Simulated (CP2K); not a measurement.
# SiCNF2 (SMILES N#C[Si](F)F) at UB3LYP/6-31G(d) (spherical functions)

Aim: the vertical doublet–quartet gap of SiCNF2 at UB3LYP/6-31G* (spherical functions), from 2 runs. 

The calculation is run with CP2K 2026.2.

8 further runs of the same task are left out: 3 that didn't finish, 5 set aside as unsound or not needed.

## (1) The system as given

SiCNF2 has 5 atoms, charge 0, and is taken as a doublet. As SMILES, `N#C[Si](F)F`. Geometry: relaxed at PBE0-D4/def2-TZVP.

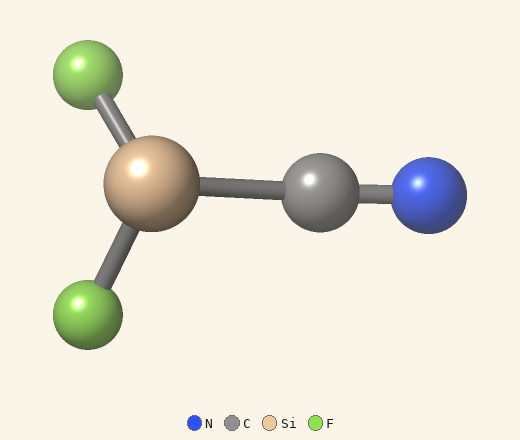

The structure, seen from a chosen angle (nitrogen blue, carbon grey, silicon light orange, fluorine green).

## (2) The energy at UB3LYP/6-31G(d) (spherical functions)

Contents of qs.inp:

```
&global
   project qs
   run_type ENERGY
   print_level MEDIUM
&end global

&force_eval
   method QUICKSTEP
   &dft
      basis_set_file_name ./6_31gs.basis
      potential_file_name POTENTIAL
      charge 0
      multiplicity 2
      spin_polarized T
      &qs
         method GAPW
         eps_default 1.0E-10
      &end qs
      &mgrid
         cutoff 280
         rel_cutoff 50
         ngrids 4
      &end mgrid
      &poisson
         periodic NONE
         poisson_solver MULTIPOLE
      &end poisson
      &scf
         scf_guess ATOMIC
         eps_scf 1.0E-06
         max_scf 30
         &ot ON
            minimizer DIIS
            preconditioner FULL_ALL
         &end ot
         &outer_scf
            eps_scf 1.0E-06
            max_scf 10
         &end outer_scf
      &end scf
      &xc
         &xc_functional
            &hyb_gga_xc_b3lyp
            &end hyb_gga_xc_b3lyp
         &end xc_functional
         &hf
            fraction 0.2
            &screening
               eps_schwarz 1.0E-10
               screen_on_initial_p F
            &end screening
            &interaction_potential
               potential_type COULOMB
            &end interaction_potential
            &memory
               max_memory 1050
            &end memory
         &end hf
      &end xc
      &print
         &moments
            periodic F
            reference COM
            max_moment 1
         &end moments
         &mo_cubes
            nlumo 5
            nhomo -1
            write_cube F
         &end mo_cubes
         &lowdin ON
         &end lowdin
         &hirshfeld OFF
         &end hirshfeld
      &end print
   &end dft
   &subsys
      &cell
         abc [angstrom] 10.1 9.9 9.1
         periodic NONE
      &end cell
      &coord
         UNIT bohr
         N      2.6949384    -2.0858797     2.5781534
         C      1.4040665    -1.0703409     1.1480086
         Si    -0.3643392     0.4045904    -1.4617032
         F     -3.1286306    -0.7226313    -1.4314675
         F     -0.5119268     3.3351776    -0.9114149
      &end coord
      &topology
         &center_coordinates
         &end center_coordinates
      &end topology
      &kind N
         basis_set 6-31Gs
         potential ALL
         lebedev_grid 194
         radial_grid 100
      &end kind
      &kind C
         basis_set 6-31Gs
         potential ALL
         lebedev_grid 194
         radial_grid 100
      &end kind
      &kind Si
         basis_set 6-31Gs
         potential ALL
         lebedev_grid 194
         radial_grid 100
      &end kind
      &kind F
         basis_set 6-31Gs
         potential ALL
         lebedev_grid 194
         radial_grid 100
      &end kind
   &end subsys
&end force_eval
```

Started as:

```bash
$ OMP_NUM_THREADS=1 cp2k.psmp -i qs.inp > qs.out 2>&1
```

The program printed:

```text
CP2K| version string:                                       CP2K version 2026.2
[...]
 GLOBAL| Method name                                                        CP2K
[...]
 GLOBAL| Run type                                                         ENERGY
[...]
 DFT| Spin unrestricted (spin-polarized) Kohn-Sham calculation               UKS
 DFT| Multiplicity                                                             2
[...]
 DFT| Charge                                                                   0
[...]
 FUNCTIONAL| HYB_GGA_XC_B3LYP:
[...]
 QS| Method:                                                                GAPW
[...]
 QS| Density cutoff [a.u.]:                                                140.0
[...]
 QS| Relative density cutoff [a.u.]:                                        25.0
[...]
                             - Atoms:                                          5
[...]
                             - Spherical basis functions:                     74
[...]
 Number of electrons:                                                         23
[...]
     1 OT DIIS     0.15E+00    4.8     0.18711589      -557.0444996343 -5.57E+02
[...]
    12 OT DIIS     0.15E+00    1.8     0.00000056      -582.0740756310 -1.73E-09
  *** SCF run converged in    12 steps ***
[...]
  Overlap energy of the core charge distribution:               0.00002974709887
  Self energy of the core charge distribution:               -411.69950997655974
  Core Hamiltonian energy:                                   -185.86228304849305
  Hartree energy:                                              63.49802332591907
  Exchange-correlation energy:                                -14.06450402489920
  Hartree-Fock Exchange energy:                               -10.47074043087259
[...]
                     Mulliken Population Analysis
 #  Atom  Element  Kind  Atomic population (alpha,beta) Net charge  Spin moment
       1     N        1         3.619487     3.569798    -0.189285     0.049689
       2     C        2         3.037158     2.986419    -0.023577     0.050739
       3     Si       3         6.936042     6.140207     0.923751     0.795835
       4     F        4         4.703678     4.651821    -0.355499     0.051858
       5     F        4         4.703634     4.651755    -0.355389     0.051879
 # Total charge and spin       23.000000    22.000000    -0.000000     1.000000
[...]
  Dipole moment [Debye]
    X= -0.5081754E+00 Y=  0.6115159E+00 Z= -0.2216418E+01  Total=      2.3547191
[...]
 HOMO - LUMO gap [eV] :    6.019272
 ENERGY| Total FORCE_EVAL ( QS ) energy [hartree]           -582.074075631043002
[...]
```

Run time: 81 s. Hardware: 1 thread of Arm Neoverse V2, shared host; peak memory 0.66 GiB.

## (3) The quartet at the same level

Contents of molecule.inp:

```
&GLOBAL
 PROJECT molecule
 RUN_TYPE ENERGY
 PRINT_LEVEL MEDIUM
&END GLOBAL
&FORCE_EVAL
 METHOD QUICKSTEP
 &DFT
  BASIS_SET_FILE_NAME ./6_31gs.basis
  POTENTIAL_FILE_NAME POTENTIAL
  MULTIPLICITY 4
  UNRESTRICTED_KOHN_SHAM T
  # Quickstep
  &QS
   METHOD GAPW
   EPS_DEFAULT 1.0E-10
  &END QS
  # real-space grids
  &MGRID
   CUTOFF 280
   REL_CUTOFF 50
   NGRIDS 4
  &END MGRID
  &POISSON
   PERIODIC NONE
   POISSON_SOLVER MULTIPOLE
  &END POISSON
  # self-consistent field
  &SCF
   SCF_GUESS ATOMIC
   EPS_SCF 1.0E-07
   MAX_SCF 40
   &OT
    MINIMIZER DIIS
    PRECONDITIONER FULL_ALL
   &END OT
   &OUTER_SCF
    EPS_SCF 1.0E-07
    MAX_SCF 10
   &END OUTER_SCF
  &END SCF
  &XC
   &XC_FUNCTIONAL
    &HYB_GGA_XC_B3LYP
    &END HYB_GGA_XC_B3LYP
   &END XC_FUNCTIONAL
   # exact exchange
   &HF
    FRACTION 0.2
    &SCREENING
     EPS_SCHWARZ 1.0E-10
    &END SCREENING
    &MEMORY
     MAX_MEMORY 1050
    &END MEMORY
   &END HF
  &END XC
  &PRINT
   &MOMENTS
    PERIODIC F
    REFERENCE COM
    MAX_MOMENT 1
   &END MOMENTS
   &MO_CUBES
    NLUMO 3
    NHOMO -1
    WRITE_CUBE F
   &END MO_CUBES
   &LOWDIN ON
   &END LOWDIN
   &HIRSHFELD OFF
   &END HIRSHFELD
  &END PRINT
 &END DFT
 &SUBSYS
  &CELL
   ABC 10.1 9.9 9.1
   PERIODIC NONE
  &END CELL
  &COORD
   N      1.426100    -1.103800     1.364300
   C      0.743000    -0.566400     0.607500
   Si    -0.192800     0.214100    -0.773500
   F     -1.655600    -0.382400    -0.757500
   F     -0.270900     1.764900    -0.482300
  &END COORD
  &TOPOLOGY
   &CENTER_COORDINATES
   &END CENTER_COORDINATES
  &END TOPOLOGY
  &KIND N
   BASIS_SET 6-31Gs
   POTENTIAL ALL
   LEBEDEV_GRID 194
   RADIAL_GRID 100
  &END KIND
  &KIND C
   BASIS_SET 6-31Gs
   POTENTIAL ALL
   LEBEDEV_GRID 194
   RADIAL_GRID 100
  &END KIND
  &KIND Si
   BASIS_SET 6-31Gs
   POTENTIAL ALL
   LEBEDEV_GRID 194
   RADIAL_GRID 100
  &END KIND
  &KIND F
   BASIS_SET 6-31Gs
   POTENTIAL ALL
   LEBEDEV_GRID 194
   RADIAL_GRID 100
  &END KIND
 &END SUBSYS
&END FORCE_EVAL
```

Started as:

```bash
$ OMP_NUM_THREADS=1 cp2k.psmp -i molecule.inp -o molecule.out
```

The program printed:

```text
CP2K| version string:                                       CP2K version 2026.2
[...]
 GLOBAL| Method name                                                        CP2K
[...]
 GLOBAL| Run type                                                         ENERGY
[...]
 DFT| Spin unrestricted (spin-polarized) Kohn-Sham calculation               UKS
 DFT| Multiplicity                                                             4
[...]
 DFT| Charge                                                                   0
[...]
 FUNCTIONAL| HYB_GGA_XC_B3LYP:
[...]
 QS| Method:                                                                GAPW
[...]
 QS| Density cutoff [a.u.]:                                                140.0
[...]
 QS| Relative density cutoff [a.u.]:                                        25.0
[...]
                             - Atoms:                                          5
[...]
                             - Spherical basis functions:                     74
[...]
 Number of electrons:                                                         24
[...]
     1 OT DIIS     0.15E+00    4.9     0.19504277      -553.8588663314 -5.54E+02
[...]
    32 OT DIIS     0.15E+00    1.8     0.00000007      -581.8528147838 -1.88E-11
  *** SCF run converged in    32 steps ***
[...]
  Overlap energy of the core charge distribution:               0.00002974710476
  Self energy of the core charge distribution:               -411.69950997655974
  Core Hamiltonian energy:                                   -185.51512557923976
  Hartree energy:                                              63.41613510799919
  Exchange-correlation energy:                                -14.09432749956454
  Hartree-Fock Exchange energy:                               -10.48899013181516
[...]
                     Mulliken Population Analysis
 #  Atom  Element  Kind  Atomic population (alpha,beta) Net charge  Spin moment
       1     N        1         4.081645     3.070841    -0.152486     1.010804
       2     C        2         3.447237     2.525966     0.026796     0.921271
       3     Si       3         7.048332     6.116660     0.835008     0.931672
       4     F        4         4.711409     4.643297    -0.354706     0.068112
       5     F        4         4.711377     4.643236    -0.354613     0.068141
 # Total charge and spin       24.000000    21.000000    -0.000000     3.000000
[...]
  Dipole moment [Debye]
    X=  0.1129694E+00 Y=  0.9117180E-01 Z= -0.1303795E+01  Total=      1.3118519
[...]
 HOMO - LUMO gap [eV] :    3.278286
 ENERGY| Total FORCE_EVAL ( QS ) energy [hartree]           -581.852814783783288
[...]
```

Run time: 2.3 min. Hardware: 1 thread of Arm Neoverse V2, shared host; peak memory 0.66 GiB.

## (4) Summary of results

Level: UB3LYP/6-31G* (spherical functions).

```
                                        quantity          value
                           doublet: total energy  -582.07408 Eh
                          doublet: dipole moment         2.35 D
     doublet: HOMO energy (highest over α and β)       -7.40 eV
      doublet: LUMO energy (lowest over α and β)       -4.01 eV
                                   doublet: ⟨S²⟩          0.751
                           quartet: total energy  -581.85281 Eh
                          quartet: dipole moment         1.31 D
     quartet: HOMO energy (highest over α and β)       -4.28 eV
                                   quartet: ⟨S²⟩          3.755
vertical energy of the quartet above the doublet       6.021 eV
```

What this shows: At this shape the quartet lies 6.02 eV (139 kcal/mol) above the doublet.
